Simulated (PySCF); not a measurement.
**Single-point calculation, with input and output: CH$_{5}$BClN**

The run: single-point calculation of CH$_{5}$BClN, SMILES CNBCl. Method and program: CCSD(T)/def2-SVP, RHF (PySCF 2.14.0).

A bond length was changed on purpose from its optimised value.

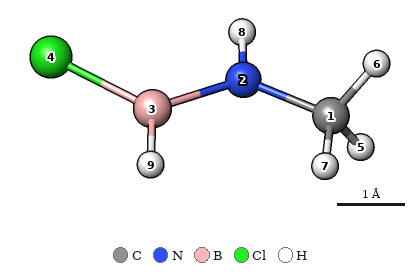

*The input geometry (ball-and-stick view, seen at a tilt; atoms are numbered from 1 in the order of the input).*

## Input file (run.py)
```python
from pyscf import gto, cc

molecule = gto.Mole()
molecule.atom = '''
C      0.922347     0.964654    -2.224846
N     -0.812422    -0.373461    -0.596469
B     -0.493407    -0.784614     2.358756
Cl    -2.825707    -2.484045     4.053085
H      1.672379    -0.268392    -3.704691
H      0.011121     2.583772    -3.130781
H      2.503292     1.659695    -1.103483
H     -2.348013    -1.090612    -1.469901
H      1.288037     0.026834     3.473695
'''
molecule.charge = 0
molecule.unit = 'bohr'
molecule.verbose = 3
molecule.max_memory = 1860
molecule.basis = 'def2-svp'
molecule.build()

hf = molecule.RHF()
hf.conv_tol = 1e-10
hf.kernel()
if not hf.converged:
    hf = hf.newton().run(hf.mo_coeff, hf.mo_occ)

mycc = cc.CCSD(hf, frozen=8)
mycc.kernel()
e_t = mycc.ccsd_t()
e_tot = mycc.e_tot + e_t
print('Final energy', e_tot)
```

Command:
```bash
OMP_NUM_THREADS=1 python run.py
```

## Output
```
converged SCF energy = -579.239433792993
E(CCSD) = -579.8191463030463  E_corr = -0.5797125100535271
CCSD(T) correction = -0.0165006011150151
Final energy -579.8356469041613
```

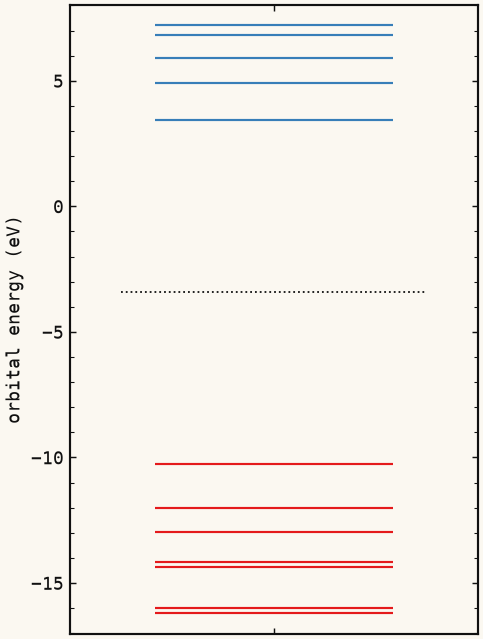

*Orbital energies near the frontier (SCF reference); the dotted line parts filled from empty levels, and levels within 0.02 eV of each other stand side by side.*

Highest filled −10.28 eV, lowest empty 3.44 eV, 13.72 eV apart.

## Results in brief

- outcome: converged
- total energy: −579.835647 hartree
- SCF energy: −579.239434 hartree
- correlation energy: −0.596213 hartree
- (T) correction: −0.016501 hartree
- basis functions: 85
- T1 diagnostic: 0.016
- HOMO of the SCF reference: −10.28 eV
- LUMO of the SCF reference: 3.44 eV
- hardware: 1 thread of Intel Xeon (Sapphire Rapids), 64 GiB of memory available, shared host
- wall time: 17 s
- peak memory: 0.4 GiB
